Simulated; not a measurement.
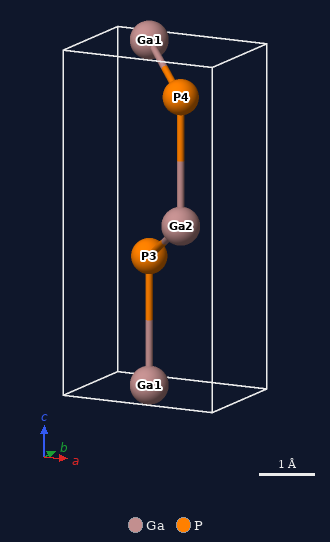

Figure 1. The structure (ball-and-stick view of the cell of the calculation, seen slightly off an axis; atoms are numbered from 1 in the order of the input). An atom can appear more than once, as a periodic image. Near neighbours in the periodic cell (some may lie outside the picture): Ga has 4 P at 2.36 to 2.37 Å; P has 4 Ga at 2.36 to 2.37 Å.

**GaP: single-point calculation**

GaP (P6₃mc, 4 atoms in the cell), computed with independent-particle optics of PBE bands, plane waves, PAW, no spin polarisation.

The structure was built on a prototype by a generator. The geometry comes from this level: r2SCAN. It belongs to a series of runs on one base structure; here: scissors to the HSE06 direct gap. Figures and captions count atoms from 1; the log counts them from 0 in places.

Input file
```yaml
crystal:
  lattice:
    - [3.8421141791, 0.0, 0.0]
    - [-1.9210570896, 3.3273684833, 0.0]
    - [0.0, 0.0, 6.3369870885]
  atoms:
    - { symbol: Ga, position: [0.3333333333, 0.6666666667, 0.0005908128] }
    - { symbol: Ga, position: [0.6666666667, 0.3333333333, 0.5005908128] }
    - { symbol: P, position: [0.3333333333, 0.6666666667, 0.3744091872] }
    - { symbol: P, position: [0.6666666667, 0.3333333333, 0.8744091872] }
kpoints:
  mp_grid: { grid: [6, 6, 4] }
hamiltonian:
  xc: pbe
scf:
  occupations: { method: fixed }
output:
  optics:
    e_range: [0, 13]
    de: 0.05
    sigma: 0.1
    bands: { spectra_wanted_up_to: 13 }
    scissors: 0.804
```

Hardware: 4 threads of Arm Neoverse V1, 24 GiB of memory available, shared host.

Run as:
```bash
dft run input.yaml --threads 4 --pin off --max-ram 3686MiB --backend cpu --events-out ev --progress --plain --runs-dir out
```

What the program printed
```
Engine: dft, aarch64-unknown-linux-gnu
Pseudopotentials: kind: paw
Pseudopotential: Ga, paw, valence charge 13, recommended cutoff 420 eV (normal), Ga.paw
Pseudopotential: P, paw, valence charge 5, recommended cutoff 420 eV (normal), P.paw
Functional definition: PBE
  parameter kappa = 0.804
  parameter beta = 0.06672455060314922
  exchange = pbe_x(kappa = kappa, mu = beta*pi^2/3)
  correlation = pbe_c(beta = beta)
Crystal: 4 atoms, lattice volume = 81.013 Å³
Basis set: ecut = 420 eV, 1581 PW (Γ)
Bands: 22, of which v1, the nominal top of the filled ones, is band 18 counted from 1 (17 counted from 0)
Symmetry: 12 space group operations
Space group: P63mc (ITA 186), of the structure as read, at distance tolerance 4.3e-5 Å
k-points: 21 of 144 (time reversal used)
Non-local potential: Ga, projectors of the file, l = 0: 2, l = 1: 2, l = 2: 3, l = 3: 1
Non-local potential: P, projectors of the file, l = 0: 2, l = 1: 2, l = 2: 2
PAW form: soft (Blöchl's): semilocal exchange-correlation on the pseudo side does not see the compensation charge
PAW one-centre angular grid: Ga, 590 points (default); XC on 64 Gauss nodes
PAW one-centre angular grid: P, 110 points (default); XC on 64 Gauss nodes
Initial density: superposition of atomic densities (neutral atoms: chi_scale 0, normalization atom), corrected by the library's trained network
Initial wavefunctions: pseudopotential atomic-orbital guess
Functional: x = pbe(κ = 0.804, μ = 0.2195149727645171), c = pbe(β = 0.06672455060314922)
SCF iter   1: F=—  HF=-9079.050926 eV  |F-HF|=—  |Δ(HF+E_count)|=         —  Δρ=1.34e-3  dr2=1.90e-3  ethr=1.77e-3  ⟨swp⟩=5.2  Hψ=1959  notcnv=0  defer=40
preconditioner: auto → Resta (q_TF=auto, 2.383 Å⁻¹)  ε∞=4.2  [insulator: Δε(μ)=1.361 eV  Ē_g=13.919 eV  n_scr=22 (ndim 8)  ℏωp=24.8 eV  f_vac=0.022  ε∞_Penn≈4.2]
SCF iter   2: F=—  HF=-9079.047776 eV  |F-HF|=—  |Δ(HF+E_count)|=   3.15e-3  Δρ=8.74e-4  dr2=4.43e-4  ethr=5.28e-6  ⟨swp⟩=3.0  Hψ=1124  notcnv=0  defer=41
SCF iter   3: F=—  HF=-9079.047659 eV  |F-HF|=—  |Δ(HF+E_count)|=   1.18e-4  Δρ=3.67e-4  dr2=1.30e-4  ethr=1.23e-6  ⟨swp⟩=2.0  Hψ=879  notcnv=0  defer=40
SCF iter   4: F=—  HF=-9079.047722 eV  |F-HF|=—  |Δ(HF+E_count)|=   6.30e-5  Δρ=1.35e-4  dr2=1.80e-5  ethr=3.60e-7  ⟨swp⟩=2.0  Hψ=614  notcnv=0  defer=37
SCF iter   5: F=—  HF=-9079.047732 eV  |F-HF|=—  |Δ(HF+E_count)|=   1.02e-5  Δρ=4.33e-5  dr2=1.56e-6  ethr=5.01e-8  ⟨swp⟩=2.2  Hψ=798  notcnv=0  defer=34
SCF iter   6: F=—  HF=-9079.047735 eV  |F-HF|=—  |Δ(HF+E_count)|=   3.10e-6  Δρ=7.76e-6  dr2=3.20e-8  ethr=4.34e-9  ⟨swp⟩=2.5  Hψ=809  notcnv=0  defer=33
SCF iter   7: F=—  HF=-9079.047735 eV  |F-HF|=—  |Δ(HF+E_count)|=   2.47e-8  Δρ=7.77e-7  dr2=6.06e-10  ethr=8.89e-11  ⟨swp⟩=2.0  Hψ=840  notcnv=0  defer=33
SCF iter   8: F=—  HF=-9079.047735 eV  |F-HF|=—  |Δ(HF+E_count)|=   1.67e-9  Δρ=3.33e-7  dr2=8.42e-11  ethr=1.68e-12  ⟨swp⟩=2.3  Hψ=846  notcnv=0  defer=33
SCF iter   9: F=-9079.047735 eV  HF=-9079.047735 eV  |F-HF|=1.09e-11  |Δ(HF+E_count)|=  9.46e-11  Δρ=8.90e-8  dr2=4.81e-12  ethr=1.00e-12  ⟨swp⟩=6.7  Hψ=2375  notcnv=0
SCF 1 converged in 9 iterations: F = -9079.047735 eV  dr2 = 4.81e-12
  greatest PAW one-centre occupation: 0.994 electrons in one spin orbital (limit 2), on the Ga atom at site 1 (counted from 0), in its partial waves of l = 2
```

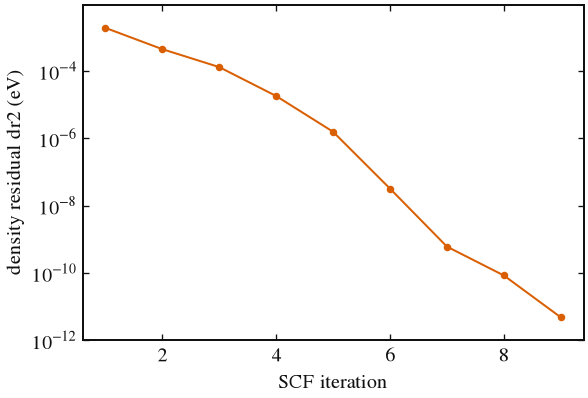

Figure 2. Convergence of the self-consistent field: density residual dr2 against the SCF iteration. The residual falls at every step.

```
NSCF: frozen V_eff on 21 k-points
Optics k sum: 0 of 21 k-points
Optics k sum: 2 of 21 k-points
Optics k sum: 3 of 21 k-points
Optics k sum: 4 of 21 k-points
Optics k sum: 5 of 21 k-points
Optics k sum: 6 of 21 k-points
Optics k sum: 7 of 21 k-points
Optics k sum: 8 of 21 k-points
Optics k sum: 9 of 21 k-points
Optics k sum: 10 of 21 k-points
Optics k sum: 11 of 21 k-points
Optics k sum: 12 of 21 k-points
Optics k sum: 13 of 21 k-points
Optics k sum: 14 of 21 k-points
Optics k sum: 15 of 21 k-points
Optics k sum: 16 of 21 k-points
Optics k sum: 17 of 21 k-points
Optics k sum: 18 of 21 k-points
Optics k sum: 19 of 21 k-points
Optics k sum: 20 of 21 k-points
Optics k sum: 21 of 21 k-points
Optics k sum: 0 of 21 k-points
Optics k sum: 2 of 21 k-points
Optics k sum: 3 of 21 k-points
Optics k sum: 4 of 21 k-points
Optics k sum: 5 of 21 k-points
Optics k sum: 6 of 21 k-points
Optics k sum: 7 of 21 k-points
Optics k sum: 8 of 21 k-points
Optics k sum: 9 of 21 k-points
Optics k sum: 10 of 21 k-points
Optics k sum: 11 of 21 k-points
Optics k sum: 12 of 21 k-points
Optics k sum: 13 of 21 k-points
Optics k sum: 14 of 21 k-points
Optics k sum: 15 of 21 k-points
Optics k sum: 16 of 21 k-points
Optics k sum: 17 of 21 k-points
Optics k sum: 18 of 21 k-points
Optics k sum: 19 of 21 k-points
Optics k sum: 20 of 21 k-points
Optics k sum: 21 of 21 k-points
output.optics: what the bands over the 42 summed would add to eps1, eps2 and the energy-loss function is held between a lower and an upper bound (7 Lanczos steps). eps1, eps2 and their loss function (loss_summed_bands) are given on every row as the summed bands alone make them. Along an axis, on a row where the two bounds hold the loss function to about 1 % of the greater of itself and 0.5 % of |1/eps|, its cell (loss_completed) is given, with the completed eps1 and eps2 that it is formed of (a cell that is left empty reads nan in the table and null in the record). The two bounds hold it so along every axis on all 261 rows up to 13.000 eV. The run works to bound the rows up to 13.000 eV and no higher ones: a peak of the loss function over that energy may be left empty with no warning. To have the run work for it, set output.optics.bands.spectra_wanted_up_to to a higher energy. perfect_screening_sum, loss_f_sum_n_eff and, beside carriers, perfect_screening_limit are those of loss_summed_bands: over the bounded function the two sums would run over rows that are not all bounded, and lack what the bands left out lay past the top of the energy grid. Bounded is said of the bands left out alone, which are those that the basis at basis.ecutwfc holds: it says nothing of that cutoff, of the k-point mesh, of what the sum inside its cells errs by (eps2_relative_error), of the factors of all_electron_strengths, nor of how far the SCF is converged. The bands left out are taken at the k-points, and what their mean over the points' cells stands off that by is in neither bound: the run's estimate of it, which the test of a row counts in, is 0.01 % of |eps| at the most among the values given; where the mean stood off by over 0.5 % the points' spread read 0.1 to 3 times that
SCF converged after 9 iterations
Free energy (F): -9079.047735 eV
Harris-Foulkes:  -9079.047735 eV  (|F-HF|=1.09e-11)
Internal energy: -9079.047735 eV  (E = F + TS)
E sigma→0 (E₀):  -9079.047735 eV
Fermi energy:    7.181259 eV
--- Per-component energies (eV) ---
  E_band       = -116.723412
  E_kinetic    = 372.687076
  E_local      = -4406.843731  (includes V_loc(G=0)·N_el)
  E_nonlocal   = 917.789203
  E_hartree    = 2037.977560
  E_xc         = -261.537932
  E_vxc        = -238.040762  (∫ρ·V_xc dr)
  E_paw        = -5116.911170  (= ΣΔE_a)
  E_vpaw       = -838.270268  (= ΣTr[D̂ρ^β])
  E_aug_tail   = -0.000205  (compensation charges beyond the density's cutoff)
  E_ewald      = -2622.208537
  E_smearing   = -0.000000  (= −TS)
  E_closure    = 0.000000  (closes the sum)
  Σ components = -9079.047735   (vs F -9079.047735, Δ=0.00e0)
--- Band table (eV; the first three rows and the last of 21) ---
  k-point 0: bands = ["-7.5397", "-7.4572", "-7.4521", "-7.4521", "-7.4376", "-7.4376", "-7.3674", "-7.3674", "-7.3472", "-7.3472", "-5.4185", "-3.3699", "0.4316", "5.9413", "5.9413", "6.9946", "7.1813", "7.1813", "8.5494", "9.0133", "10.8292", "10.8292"]
  k-point 1: bands = ["-7.5284", "-7.4703", "-7.4504", "-7.4504", "-7.4402", "-7.4402", "-7.3640", "-7.3640", "-7.3497", "-7.3497", "-5.2186", "-3.8562", "1.2874", "5.3753", "6.0877", "6.0877", "6.9512", "6.9512", "8.7504", "9.8819", "11.0404", "11.0404"]
  k-point 2: bands = ["-7.5002", "-7.5002", "-7.4458", "-7.4458", "-7.4458", "-7.4458", "-7.3564", "-7.3564", "-7.3564", "-7.3564", "-4.6504", "-4.6504", "3.1572", "3.1572", "6.4803", "6.4803", "6.4803", "6.4803", "9.3213", "9.3213", "11.5937", "11.5937"]
  k-point 20: bands = ["-7.5510", "-7.5510", "-7.4175", "-7.4175", "-7.4139", "-7.4139", "-7.3612", "-7.3612", "-7.3593", "-7.3593", "-2.6286", "-2.6286", "0.4868", "0.4868", "3.2219", "3.2219", "5.4333", "5.4333", "9.6489", "9.6489", "11.9872", "11.9872"]
```

File optics_head.txt
```
# E[eV]	eps2_xx	eps2_yy	eps2_zz	eps2_xy	eps2_xz	eps2_yz	eps1_xx	eps1_yy	eps1_zz	eps1_xy	eps1_xz	eps1_yz	loss_summed_bands_xx	loss_summed_bands_yy	loss_summed_bands_zz	eps1_completed_xx	eps1_completed_yy	eps1_completed_zz	eps2_completed_xx	eps2_completed_yy	eps2_completed_zz	loss_completed_xx	loss_co
# format = dft-optics/6
# eps_inf(xx yy zz) = 9.098266 9.098266 9.417924
# eps_inf_bands = all
# eps_inf_summed_bands(xx yy zz) = 9.037703 9.037703 9.357618
# eps_inf_completed(xx yy zz) = 9.098266 9.098266 9.417924
# k_sum = mesh_cells
# eps2_relative_error = 0.0016
# eps_inf_relative_error = 0.0038
# f_sum_n_eff(xx yy zz) = 16.191102 16.191102 16.200276 of n_electrons = 36.000000
# f_sum_n_eff_momentum_only(xx yy zz) = 17.125599 17.125599 17.118767
# loss_f_sum_n_eff(xx yy zz) = 18.395300 18.395300 18.445734
# perfect_screening_sum(xx yy zz) = 0.889352 0.889352 0.893135
# perfect_screening_sum_on_rows(xx yy zz) = 0.889352 0.889352 0.893135
# the maxima of the summed bands' own loss function (the loss_summed_bands columns) are measured between the rows too: peak_sampling_summed_bands says what part of their heights the rows count for, and missed_extrema_summed_bands lists those of which they count for under four fifths, the half width
# peak_sampling_summed_bands_xx(least_part_sampled least_sampled_at_ev n_extrema n_missed) = 9.984118e-1 5.517729142413322 7 0
# peak_sampling_summed_bands_yy(least_part_sampled least_sampled_at_ev n_extrema n_missed) = 9.984118e-1 5.517729142413321 7 0
# peak_sampling_summed_bands_zz(least_part_sampled least_sampled_at_ev n_extrema n_missed) = 9.923119e-1 5.577695949479458 6 0
# peak_sampling_completed and missed_extrema_completed say the same of the loss function that is bounded in the bands left out (the loss_completed columns), of its maxima between two points that are bounded alone
# peak_sampling_completed_xx(least_part_sampled least_sampled_at_ev n_extrema n_missed) = 9.984878e-1 7.727695257027551 7 0
# peak_sampling_completed_yy(least_part_sampled least_sampled_at_ev n_extrema n_missed) = 9.984878e-1 7.727695257027552 7 0
# peak_sampling_completed_zz(least_part_sampled least_sampled_at_ev n_extrema n_missed) = 9.917129e-1 5.57678808651264 6 0
# n_bands = 42
# n_bands_set_by = photon_energy
# the loss_summed_bands columns' heights are not shown to be converged in n_bands (drawn for output.optics.bands)
# valid_up_to_ev = 19.875252
# least_direct_gap_ev = 1.368153e0 at k(fractional) = 0.000000 0.000000 0.000000, k_point = 0, channel = 0, bands = 17 18 (counted from 0)
# evaluated_top_ev = 38.000000
# all_electron_strengths = true
# band_completion = completed
# the eps1, eps2 and loss_summed_bands columns, and eps_inf_summed_bands or eps1_interband_at_0, are the summed bands' own on every row. eps_inf is eps_inf_completed where that is given along all three axes. loss_summed_bands is the loss function of that eps1 and eps2 (beside carriers the total's).
# response = whole
# tolerance = 0.01
# method = lanczos_chains
# lanczos_steps = 7
# chains_run = together
# ended_by = wanted_rows_settled
# boundable_up_to_ev = 19.875252
# wanted_up_to_ev = 13.000000
# the run works to bound the rows up to wanted_up_to_ev and no higher ones, so that a peak of the completed columns over that energy may read nan with no warning: a higher spectra_wanted_up_to under output.optics.bands (a deck at auto types it in the place of auto) has the run work for it too
# change_inside_cells = 0.0001 (estimated)
# the bands left out are taken at the k-points, and what their mean over the points' cells stands off that by is in neither bound: this much, as a part of |eps| at the most among the values given, which the test of a row counts in (under method = linear_solves it holds an estimate of how far a sum a
# bound_at_0(xx yy zz) = bounded bounded bounded
# rows_by_bound_xx(bounded bounds_too_wide limited_by_band_error limited_by_mesh_spread above_boundable_range not_finite) = 261 0 0 0 0 0
# rows_by_bound_yy(bounded bounds_too_wide limited_by_band_error limited_by_mesh_spread above_boundable_range not_finite) = 261 0 0 0 0 0
# rows_by_bound_zz(bounded bounds_too_wide limited_by_band_error limited_by_mesh_spread above_boundable_range not_finite) = 261 0 0 0 0 0
# bounded_ranges_ev_xx = 0.000000-13.000000
# bounded_ranges_ev_yy = 0.000000-13.000000
# bounded_ranges_ev_zz = 0.000000-13.000000
```

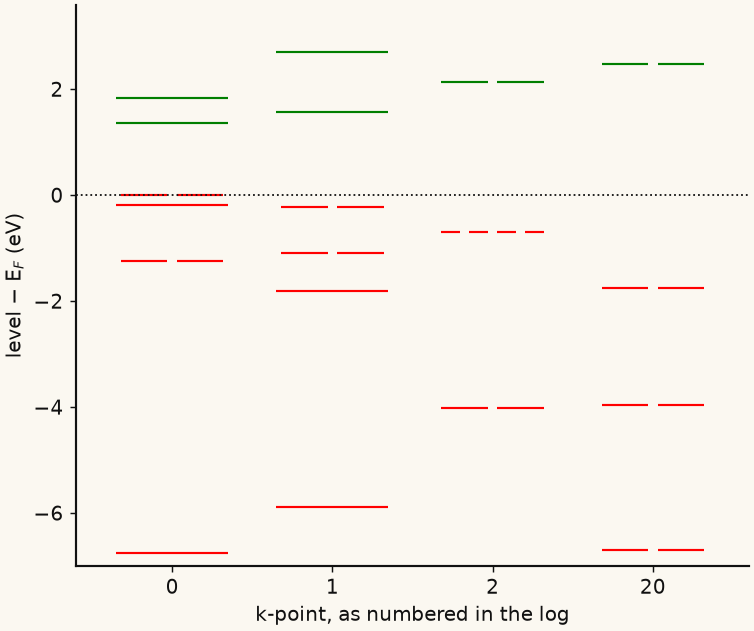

Figure 3. Kohn–Sham levels near the Fermi level (dotted) at the few k-points that the log prints; levels within 0.02 eV of each other stand side by side. Among these points the highest filled and lowest empty levels are 1.37 eV apart, which is the gap on the mesh.

Key numbers

- outcome: converged
- space group (tolerance 0.01 Å): P6₃mc (186)
- electrons treated: 36
- free energy: −9079.0477 eV
- Fermi energy: 7.181 eV
- gap on the k-point mesh: 1.37 eV
- wall time: 27 s (CPU time 1.8 min)
- peak memory: 0.68 GiB
